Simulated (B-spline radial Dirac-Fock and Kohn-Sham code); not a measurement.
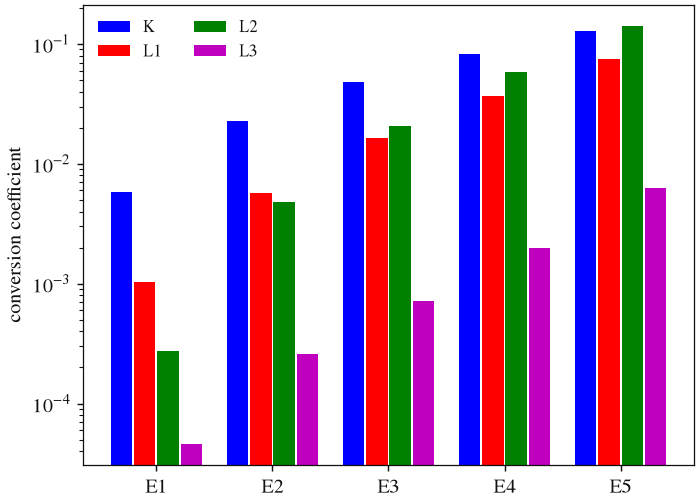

Fig. 1. Internal conversion coefficients by shell for electric multipoles at a transition energy of 1130 keV (K and L shells). System: moscovium (Z = 115). The calculation used a Dirac–Hartree–Slater potential of the neutral atom, no hole, surface-current nucleus (a B-spline radial code).

The shells shown sum to 0.00719 (E1), 0.0337 (E2), 0.0862 (E3), 0.180 (E4), 0.351 (E5). The largest bar is K for E1, K for E2, K for E3, K for E4, L2 for E5.
